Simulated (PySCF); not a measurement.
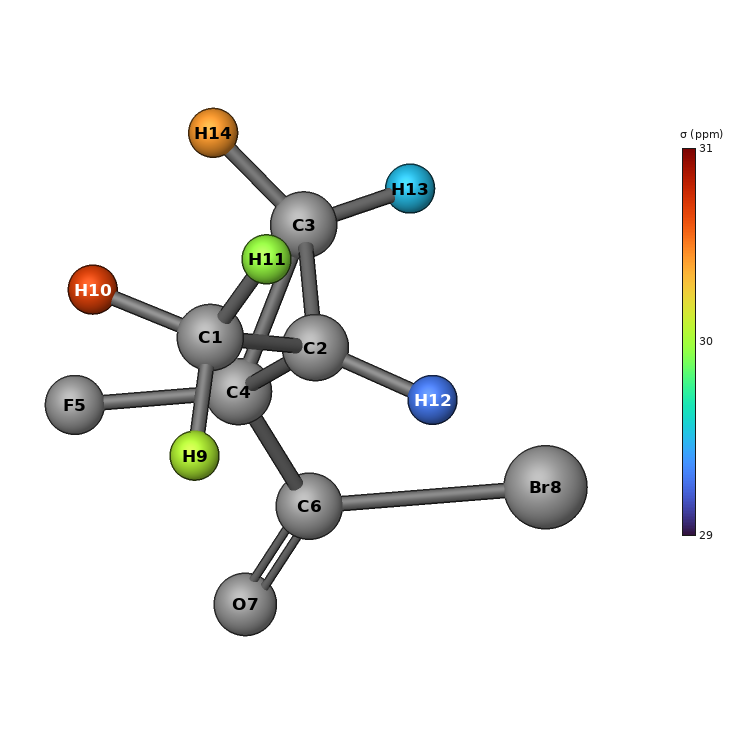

Atoms are coloured by their isotropic NMR shieldings (H only, the others grey). The geometry was computed by an optimisation with GFN2-xTB. No frequency run is at hand to confirm it as a minimum. Properties computed with GIAO PBE0/pcSseg-1 NMR shielding, non-relativistic, gas phase (PySCF 2.14.0).

List the isotropic NMR shieldings of the H atoms.

```json
{"atom": "H9", "σ (ppm)": "30.06"}
{"atom": "H10", "σ (ppm)": "30.67"}
{"atom": "H11", "σ (ppm)": "29.98"}
{"atom": "H12", "σ (ppm)": "29.30"}
{"atom": "H13", "σ (ppm)": "29.51"}
{"atom": "H14", "σ (ppm)": "30.42"}
```

The geometry is semi-empirical. Around Br such bond lengths and angles can be off by a tenth of an ångström or more and by several degrees, and values that hang on the shape move with them.

Run time: the PBE0/pcSseg-1 NMR shielding run behind this (14 atoms in its input) needed 93 s of wall time on one thread (processor not recorded).
